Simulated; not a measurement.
**LaScN2 (built on the sites of a database entry of LaN): from the cell to its phonons**

The cell of LaScN2 (built on the sites of a database entry of LaN) is at rest. What are its phonons?

Main program and level: unnamed code; DFT PBEsol, scalar-relativistic, plane waves, PAW.

The structure was built from a prototype and need not be the compound's stable phase.

## (1) The structure

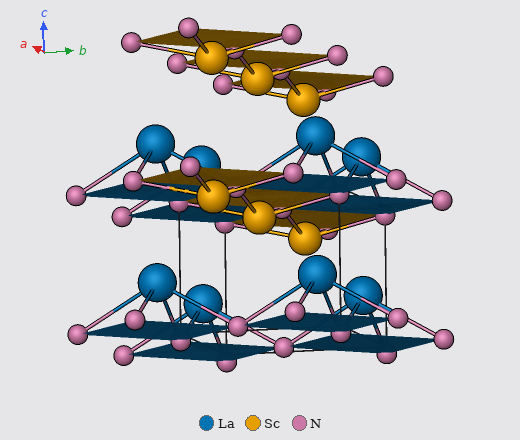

The starting structure, seen slightly off an axis (lanthanum blue, scandium orange, nitrogen pink). 2×1×2 cells are drawn. Some periodic images of atoms are drawn too.

## (2) Modes at Γ

The cell comes from relaxations at this level that are not shown. The zone centre is the only wavevector solved here; it holds the modes that light can see, as far as symmetry allows. The response to a homogeneous field gives the Born charges and the dielectric tensor.

Input file input.yaml:

```yaml
crystal:
  lattice:
    - [4.1809700627, 0.0, 0.0]
    - [0.0, 4.1809700627, 0.0]
    - [0.0, 0.0, 3.5154335682]
  atoms:
    - { symbol: La, position: [0.5, 0.0, 0.2934449489] }
    - { symbol: Sc, position: [0.0, 0.5, 0.808904693] }
    - { symbol: "N", position: [0.5, 0.5, -0.051174821] }
    - { symbol: "N", position: [0.0, 0.0, -0.051174821] }
kpoints:
  mp_grid: { grid: [12, 12, 12] }
hamiltonian:
  xc: pbesol
scf:
  occupations: { method: fixed }
output:
  eigenvalues: true
phonons:
  method: dfpt
  dielectric: true
  rigid_motions: translations
```

The run is started by

```
$ dft run input.yaml --threads 4 --pin off --max-ram 14336MiB --backend cpu --events-out ev --progress --plain --runs-dir out
```

Numbers of over 12 decimals in the logs are rounded to 6 here.

Log:

```text
Engine: dft, aarch64-unknown-linux-gnu
Pseudopotentials: kind: paw
Pseudopotential: La, paw, valence charge 11, recommended cutoff 420 eV (normal), La.paw
Pseudopotential: Sc, paw, valence charge 11, recommended cutoff 420 eV (normal), Sc.paw
Pseudopotential: N, paw, valence charge 5, recommended cutoff 420 eV (normal), N.paw
Functional definition: PBEsol
  exchange = pbesol_x
  correlation = pbesol_c
Crystal: 4 atoms, lattice volume = 61.452 Å³
Basis set: ecut = 420 eV, 1203 PW (Γ), exchange–correlation on 60×60×48 points (8 copies of the dense FFT grid, shifted against one another)
Bands: 20, of which v1, the nominal top of the filled ones, is band 16 counted from 1 (15 counted from 0)
Symmetry: 8 space group operations
k-points: 868 of 1728 (irreducible under 1 space group operation, time reversal used)
Non-local potential: La, projectors of the file, l = 0: 3, l = 1: 2, l = 2: 2, l = 3: 3
Non-local potential: Sc, projectors of the file, l = 0: 3, l = 1: 2, l = 2: 3, l = 3: 1
Non-local potential: N, projectors of the file, l = 0: 2, l = 1: 2, l = 2: 1
PAW form: soft (Blöchl's): semilocal exchange-correlation on the pseudo side does not see the compensation charge
PAW frozen core: La, regenerated for the run's functional, and the local potential with it (the file was generated under x = pbe(κ = 0.804, μ = 0.219515), c = pbe(β = 0.066725))
PAW frozen core: Sc, regenerated for the run's functional, and the local potential with it (the file was generated under x = pbe(κ = 0.804, μ = 0.219515), c = pbe(β = 0.066725))
PAW frozen core: N, regenerated for the run's functional, and the local potential with it (the file was generated under x = pbe(κ = 0.804, μ = 0.219515), c = pbe(β = 0.066725))
PAW one-centre angular grid: La, 590 points (default); XC on 64 Gauss nodes
PAW one-centre angular grid: Sc, 590 points (default); XC on 64 Gauss nodes
PAW one-centre angular grid: N, 110 points (default); XC on 64 Gauss nodes
Initial density: superposition of atomic densities (neutral atoms: chi_scale 0, normalization atom), corrected by the library's trained network
Initial wavefunctions: pseudopotential atomic-orbital guess
Functional: x = pbesol(κ = 0.804, μ = 0.123457), c = pbesol(β = 0.046)
SCF iter   1: F=—  HF=-9034.918677 eV  |F-HF|=—  |Δ(HF+E_count)|=         —  Δρ=1.11e-2  dr2=8.03e-2  ethr=1.77e-3  ⟨swp⟩=4.0  Hψ=70275  notcnv=0  defer=1330
preconditioner: auto → Resta (q_TF=auto, 2.447 Å⁻¹)  ε∞=6.1  [insulator: Δε(μ)=0.392 eV  Ē_g=9.876 eV  n_scr=18 (ndim 8)  ℏωp=22.2 eV  f_vac=0.000  ε∞_Penn≈6.1]
SCF iter   2: F=—  HF=-9034.902678 eV  |F-HF|=—  |Δ(HF+E_count)|=   1.60e-2  Δρ=4.25e-3  dr2=1.43e-2  ethr=2.51e-4  ⟨swp⟩=2.7  Hψ=33481  notcnv=0  defer=1694
SCF iter   3: F=—  HF=-9034.901076 eV  |F-HF|=—  |Δ(HF+E_count)|=   1.60e-3  Δρ=2.49e-3  dr2=3.59e-3  ethr=4.46e-5  ⟨swp⟩=2.8  Hψ=29856  notcnv=0  defer=1724
SCF iter   4: F=—  HF=-9034.900804 eV  |F-HF|=—  |Δ(HF+E_count)|=   2.71e-4  Δρ=7.88e-4  dr2=5.95e-4  ethr=1.12e-5  ⟨swp⟩=2.0  Hψ=26532  notcnv=0  defer=1724
SCF iter   5: F=—  HF=-9034.900790 eV  |F-HF|=—  |Δ(HF+E_count)|=   1.46e-5  Δρ=1.93e-4  dr2=2.10e-5  ethr=1.86e-6  ⟨swp⟩=2.8  Hψ=31820  notcnv=0  defer=1727
SCF iter   6: F=—  HF=-9034.900793 eV  |F-HF|=—  |Δ(HF+E_count)|=   3.14e-6  Δρ=2.45e-5  dr2=3.12e-7  ethr=6.57e-8  ⟨swp⟩=2.4  Hψ=29399  notcnv=0  defer=1365
SCF iter   7: F=—  HF=-9034.900793 eV  |F-HF|=—  |Δ(HF+E_count)|=   2.10e-7  Δρ=5.48e-6  dr2=1.05e-8  ethr=9.74e-10  ⟨swp⟩=2.1  Hψ=29434  notcnv=0  defer=274
SCF iter   8: F=—  HF=-9034.900793 eV  |F-HF|=—  |Δ(HF+E_count)|=   1.87e-9  Δρ=1.16e-6  dr2=5.92e-10  ethr=3.29e-11  ⟨swp⟩=2.0  Hψ=30940  notcnv=0  defer=272
SCF iter   9: F=-9034.900793 eV  HF=-9034.900793 eV  |F-HF|=3.64e-12  |Δ(HF+E_count)|=  7.46e-11  Δρ=2.65e-7  dr2=3.21e-11  ethr=1.00e-12  ⟨swp⟩=10.3  Hψ=111069  notcnv=0
SCF 1 converged in 9 iterations: F = -9034.900793 eV  dr2 = 3.21e-11
  greatest PAW one-centre occupation: 0.998 electrons in one spin orbital (limit 2), on the Sc atom at site 1 (counted from 0), in its partial waves of l = 0
DFPT response loops at Γ: preconditioner auto → Resta (q_TF=auto, 2.447 Å⁻¹)  ε∞=13.1 (no band partly filled); β = 1.00, the filter's whole step (`scf.mixing.beta` (0.50) is not read by the response loops at its default; to damp them type it under 1.00, their step now; it binds the ground state too); Broyden in place of MSR1
── the response to a field inside a basis, on 12×12×12 k-points: an SCF that follows is theirs, and a resumed run solves both again ──
Bands: 17, of which v1, the nominal top of the filled ones, is band 16 counted from 1 (15 counted from 0)
k-points: 126 of 1728 (time reversal used)
Initial density: handed on by an earlier stage of this run
Initial wavefunctions: pseudopotential atomic-orbital guess (no wavefunctions were taken with the density)
Eigensolver: Dense (126 Hₖ)
SCF iter   1: F=—  HF=-9034.898956 eV  |F-HF|=—  |Δ(HF+E_count)|=         —  Δρ=2.42e-4  dr2=6.78e-6  ethr=1.00e-1
preconditioner: auto → Resta (q_TF=auto, 2.447 Å⁻¹)  ε∞=7.7  [insulator: Δε(μ)=0.365 eV  Ē_g=8.557 eV  n_scr=18 (ndim 8)  ℏωp=22.2 eV  f_vac=0.000  ε∞_Penn≈7.7]
SCF iter   2: F=—  HF=-9034.898960 eV  |F-HF|=—  |Δ(HF+E_count)|=   3.74e-6  Δρ=1.19e-4  dr2=2.62e-6  ethr=2.12e-8
SCF iter   3: F=—  HF=-9034.898961 eV  |F-HF|=—  |Δ(HF+E_count)|=   1.20e-6  Δρ=5.81e-5  dr2=3.64e-7  ethr=8.18e-9
SCF iter   4: F=-9034.898961 eV  HF=-9034.898961 eV  |F-HF|=2.58e-9  |Δ(HF+E_count)|=   3.60e-7  Δρ=3.23e-6  dr2=2.64e-9  ethr=1.14e-9
SCF 1 converged in 4 iterations: F = -9034.898961 eV  dr2 = 2.64e-9
DFPT response loops at Γ: preconditioner auto → Resta (q_TF=auto, 2.447 Å⁻¹)  ε∞=12.8 (no band partly filled); β = 1.00, the filter's whole step (`scf.mixing.beta` (0.50) is not read by the response loops at its default; to damp them type it under 1.00, their step now; it binds the ground state too); Broyden in place of MSR1
WARN: field response: ε∞ stands inside a basis, on 12×12×12 points; the force constants stand on the 12×12×12 k-mesh, whose period is 12.30 times the interband length at k = (0.0000, 0.0000, 0.0000), direct gap 0.722 eV, under 14: take them and everything formed from them as unconverged, and compare with a denser kpoints.mp_grid
SCF converged after 9 iterations
Free energy (F): -9034.900793 eV
Harris-Foulkes:  -9034.900793 eV  (|F-HF|=3.64e-12)
Internal energy: -9034.900793 eV  (E = F + TS)
E sigma→0 (E₀):  -9034.900793 eV
Fermi energy:    11.654280 eV
--- Per-component energies (eV) ---
  E_band       = -106.453056
  E_kinetic    = 716.530755
  E_local      = -1392.635038  (includes V_loc(G=0)·N_el)
  E_nonlocal   = 272.088269
  E_hartree    = 473.848867
  E_xc         = -363.687302
  E_vxc        = -431.725762  (∫ρ·V_xc dr)
  E_paw        = -6505.219071  (= ΣΔE_a)
  E_vpaw       = -218.409107  (= ΣTr[D̂ρ^β])
  E_aug_tail   = 0.000193  (compensation charges beyond the density's cutoff)
  E_ewald      = -2236.182197
  E_core_change = 0.354732  (= ΣΔE_core)
  E_smearing   = -0.000000  (= −TS)
  E_closure    = 0.000000  (closes the sum)
  Σ components = -9034.900793   (vs F -9034.900793, Δ=0.00e0)
--- Band table (eV; the first three rows and the last of 868) ---
  k-point 0: bands = [... 12 lower, 9.9264, 10.6943, 11.5914, 11.5914, 12.3133, 13.2717, 14.8131, 14.8131]
  k-point 1: bands = [... 12 lower, 9.8604, 10.5156, 11.5035, 11.5035, 12.4173, 13.3117, 14.8471, 14.8471]
  k-point 2: bands = [... 12 lower, 9.6662, 10.0785, 11.3101, 11.3101, 12.7631, 13.4259, 14.9008, 14.9008]
  k-point 867: bands = [... 12 lower, 10.0165, 10.0165, 10.1241, 11.0897, 12.3997, 14.8840, 14.8840, 15.6591]
--- Phonons (Γ-DFPT): 7 representative perturbations + reference, on 868 of 1728 k-points (Σ response iterations 21) ---
  k mesh reduced under 1 symmetry operation, with k and −k counted as one. Each operation leaves every solved perturbation unchanged. A smaller set is not considered because the run solves the response to a homogeneous field
  ASR residual: 1.591e-4 → 0.000e0 eV/Å²; symmetrization residual: 1.160e-5 eV/Å²
  ASR residual per site (eV/Å²): 5.12e-5 1.59e-4 6.22e-5 6.22e-5
  Γ frequencies (cm⁻¹): 0.00 0.00 0.00 119.72 207.55 224.94 224.94 326.40 326.40 362.43 491.66 491.66
  ε∞ (high-frequency dielectric tensor):
       14.442881     0.000000    -0.000000
        0.000000    14.442881     0.000000
       -0.000000     0.000000     8.525952
  ε⁰ (static dielectric tensor: ions relaxed, cell fixed):
       44.281937    -0.000000    -0.000000
       -0.000000    44.281937    -0.000000
       -0.000000    -0.000000    14.827065
  ε⁰ − ε∞ (ionic part):
       29.839056    -0.000000    -0.000000
       -0.000000    29.839056    -0.000000
       -0.000000    -0.000000     6.301113
  softest optical mode at Γ: 119.72 cm⁻¹; the repairs (sum rule, projections) moved no ω² at Γ by more than (1.98 cm⁻¹)²
  Born effective charges Z* (e; rows j = field, columns β = displacement):
    site 0:
         3.98734    0.00000   -0.00000
         0.00000    3.98734    0.00000
        -0.00000    0.00000    3.21814
    site 1:
         5.48358    0.00000   -0.00000
         0.00000    5.48358    0.00000
        -0.00000    0.00000    1.46205
    site 2:
        -5.05953    0.00000    0.00000
         0.00000   -4.41139    0.00000
         0.00000    0.00000   -2.34010
    site 3:
        -4.41139    0.00000   -0.00000
         0.00000   -5.05953    0.00000
        -0.00000    0.00000   -2.34010
  Z* charge neutrality: 1.094e-3 e pre-enforcement
  solved inside a basis spanned on kpoints, on 12×12×12 k-points, its susceptibility summed on 16×16×14: ε∞ is read to err by 4.8e-2, Z* by 2.9e-2 e (field_mesh: kpoints solves on kpoints); Z* is corrected for what the basis lacks
  optical modes at Γ without the LO–TO term, one row a degenerate level:
      ω (cm⁻¹)  modes    IR ((D/Å)²/amu)
        119.72      1             0.0000
        207.55      1             1.4597
        224.94      2             0.2018
        326.40      2           181.4942
        362.43      1            19.3965
        491.66      2             2.8811
  optical modes at Γ + LO–TO along q̂ = [1.0000, 0.0000, 0.0000]:
      ω (cm⁻¹)  modes    IR ((D/Å)²/amu)
        119.72      1             0.0000
        207.55      1             1.4597
        224.94      1             0.1009
        225.05      1             0.0042
        326.40      1            90.7471
        362.43      1            19.3965
        486.44      1             2.8584
        491.66      1             1.4405
        577.39      1            89.4260
  optical modes at Γ + LO–TO along q̂ = [0.0000, 1.0000, 0.0000]:
      ω (cm⁻¹)  modes    IR ((D/Å)²/amu)
        119.72      1             0.0000
        207.55      1             1.4597
        224.94      1             0.1009
        225.05      1             0.0042
        326.40      1            90.7471
        362.43      1            19.3965
        486.44      1             2.8584
        491.66      1             1.4405
        577.39      1            89.4260
  optical modes at Γ + LO–TO along q̂ = [0.0000, 0.0000, 1.0000]:
      ω (cm⁻¹)  modes    IR ((D/Å)²/amu)
        119.72      1             0.0000
        214.85      1             0.3865
        224.94      2             0.2018
        326.40      2           181.4942
        461.71      1            20.4697
        491.66      2             2.8811
```

The job ended after 7 min (4 threads of Arm Neoverse V1, shared host; peak memory 5 GiB).

Numbers from this step:

| Item | Value |
| --- | --- |
| gap on the k-mesh | 0.3477 eV |
| volume per atom | 15.36 Å³ |
| sum-rule residual before enforcement | 1.59e-4 eV/Å² |
| miss of the charge sum rule | 0.001094 e |
| estimated error of the dielectric tensor | 0.04820 |
| estimated error of the Born charges | 0.02888 e |
| point group | 4mm |
| highest optical mode at the zone centre (no LO-TO term) | 491.7 cm⁻¹ |
| lowest optical zone-centre mode | 119.7 cm⁻¹ |
| mean high-frequency dielectric constant | 12.47 |
| largest Born charge (third of the trace) | 4.143 e |
| mean static dielectric constant | 34.46 |
| top of the zone-centre spectrum with the field | 577.4 cm⁻¹ |

Without the LO-TO term. Patterns of degenerate modes are one choice out of their space. The modes at Γ (shares of kinetic energy by element, %):

| mode | frequency (cm⁻¹) | symmetry | La % | Sc % | N % |
| --- | --- | --- | --- | --- | --- |
| 1 | 0.0 | acoustic | 66 | 21 | 13 |
| 2 | 0.0 | acoustic | 66 | 21 | 13 |
| 3 | 0.0 | acoustic | 66 | 21 | 13 |
| 4 | 119.7 | B1 | 0 | 0 | 100 |
| 5 | 207.6 | A1 | 32 | 59 | 9 |
| 6 | 224.9 | E | 32 | 60 | 8 |
| 7 | 224.9 | E | 32 | 60 | 8 |
| 8 | 326.4 | E | 2 | 19 | 79 |
| 9 | 326.4 | E | 2 | 19 | 79 |
| 10 | 362.4 | A1 | 2 | 20 | 78 |
| 11 | 491.7 | E | 0 | 0 | 100 |
| 12 | 491.7 | E | 0 | 0 | 100 |

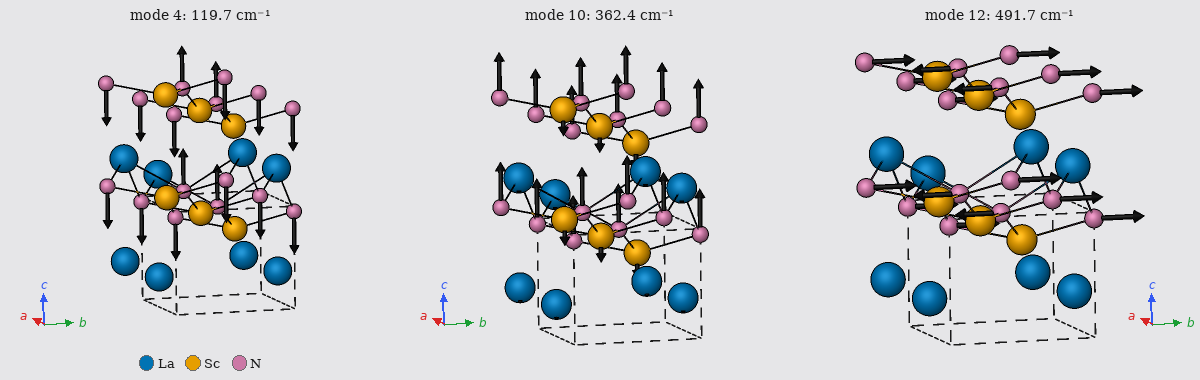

Displacement patterns of modes 4, 10 and 12 at Γ; arrows are exaggerated. Bonds to atoms that aren't drawn are left out. 2×1×2 cells are drawn. Some periodic images of atoms are drawn too.

Optical modes at the zone centre, without and with the macroscopic field of the longitudinal modes; each column is sorted by frequency, so a row need not hold one and the same mode. Modes with and without the field, by row:

| rank among optical modes | no field (cm⁻¹) | q along (1, 0, 0) (cm⁻¹) | q along (0, 0, 1) (cm⁻¹) |
| --- | --- | --- | --- |
| 1 | 119.7 | 119.7 | 119.7 |
| 2 | 207.6 | 207.6 | 214.8 |
| 3 | 224.9 | 224.9 | 224.9 |
| 4 | 224.9 | 225.1 | 224.9 |
| 5 | 326.4 | 326.4 | 326.4 |
| 6 | 326.4 | 362.4 | 326.4 |
| 7 | 362.4 | 486.4 | 461.7 |
| 8 | 491.7 | 491.7 | 491.7 |
| 9 | 491.7 | 577.4 | 491.7 |

Born charge (rows field, columns displacement) (e), principal values of the symmetric part by kind of site:

| atom | atoms with these values | low | middle | high | mean |
| --- | --- | --- | --- | --- | --- |
| La1 | 1 | 3.22 | 3.99 | 3.99 | 3.73 |
| Sc2 | 1 | 1.46 | 5.48 | 5.48 | 4.14 |
| N3 | 2 | -5.06 | -4.41 | -2.34 | -3.94 |

In full for N3:

```
-5.06  0.00  0.00
 0.00 -4.41  0.00
 0.00  0.00 -2.34
```

High-frequency dielectric tensor:

```
14.44  0.00  0.00
 0.00 14.44  0.00
 0.00  0.00  8.53
```

Static dielectric tensor (ions relaxed, fixed cell):

```
44.28  0.00  0.00
 0.00 44.28  0.00
 0.00  0.00 14.83
```

Transverse modes. Infrared lines, with heights relative to the strongest:

| position (cm⁻¹) | label | relative intensity |
| --- | --- | --- |
| 120 | B1 | 0.0 |
| 208 | A1 | 0.8 |
| 225 | E | 0.1 |
| 326 | E | 100 |
| 362 | A1 | 11 |
| 492 | E | 1.6 |

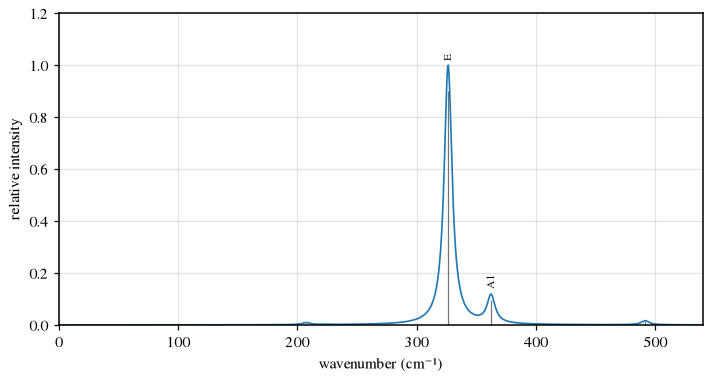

The infrared spectrum, broadened with Lorentzians of width 8 cm⁻¹; bars mark the lines.

Before it was imposed, the acoustic sum rule was missed by 1.6e-4 eV/Å² and the charge sum rule by 0.0011 e. Small misses are needed for a sound result but don't prove that mesh and cutoff are converged. The lowest optical mode is real, 120 cm⁻¹.

The log warns of the k mesh: “the force constants stand on the 12×12×12 k-mesh, whose period is 12.30 times the interband length at k = (0.0000, 0.0000, 0.0000), direct gap 0.722 eV, under 14: take them and everything formed from them as unconverged”.

## (3) Isotope substitution

An isotope changes the mass and not the force constants, so no new electronic calculation is needed; the shifts show which modes move this element.

The same force constants with the mass of N changed from 14.007 to 15.000 u (phonopy, no LO-TO term). Both lists are sorted by frequency; levels can cross, so a row need not hold one and the same mode. Modes under 3 cm⁻¹ are left out. Isotope shifts, by row:

| q | rank | natural mass (cm⁻¹) | changed mass (cm⁻¹) |
| --- | --- | --- | --- |
| 0 0 0 | 4 | 119.7 | 115.7 |
| 0 0 0 | 5 | 207.6 | 206.9 |
| 0 0 0 | 6 | 224.9 | 224.3 |
| 0 0 0 | 7 | 224.9 | 224.3 |
| 0 0 0 | 8 | 326.4 | 317.8 |
| 0 0 0 | 9 | 326.4 | 317.8 |
| 0 0 0 | 10 | 362.4 | 353 |
| 0 0 0 | 11 | 491.7 | 475.1 |
| 0 0 0 | 12 | 491.7 | 475.1 |

A mode of this element alone would shift by -3.37 %. The highest zone-centre frequency without the field goes from 491.7 to 475.1 cm⁻¹ (-3.4 %). The product of the frequency ratios over all optical modes at Γ is 0.826; the product rule, (m/m′)^(3k/2) (M′/M)^(3/2) with k = 2 such atoms and M the mass of the cell, gives 0.826.

## (4) Results

```
space group (within 0.01 Å)                             : P4mm
volume per atom                                         : 15.4 Å³
gap on the k-mesh                                       : 0.348 eV
highest optical mode at the zone centre (no LO-TO term) : 492 cm⁻¹
top of the zone-centre spectrum with the field          : 577 cm⁻¹
lowest optical zone-centre mode                         : 120 cm⁻¹
mean high-frequency dielectric constant                 : 12.5
mean static dielectric constant                         : 34.5
largest Born charge (third of the trace)                : 4.14 e
imaginary modes at Γ (the only wavevector solved)       : none
```

In words: The structure is stable against zone-centre distortions, since no mode there is imaginary; other wavevectors were not solved, so zone-boundary instabilities are untested. Without the field, the optical modes at Γ span 120 to 492 cm⁻¹. No dispersion was computed. The highest mode in this list at Γ, 491.7 cm⁻¹, is mostly motion of N (100 % of the kinetic energy). With the macroscopic field of the longitudinal modes the top of the zone-centre spectrum lies at 577 cm⁻¹, against 492 cm⁻¹ without it. Lattice motion raises the mean dielectric constant from 12.47 to 34.46. The strongest infrared line is at 326 cm⁻¹. With the field response the log warns that the k mesh is coarse for the force constants too, so the frequencies may not be converged. Spin-orbit coupling is left out, which can matter for the heavy elements here. The starting cell was built on a prototype and not taken from a measurement, so the phase need not exist. These are harmonic frequencies at zero temperature: anharmonic shifts, linewidths and thermal expansion are left out.

[Logs are printed without paths, hosts, clocks, repeated set-up lines and the standing remarks that a program may print on its own settings, such as how far it seeks lower states.]

[Hosts, paths, dates, database ids (printed as entryN), source tags and the programs' standing remarks are cut or masked in the printed files.]
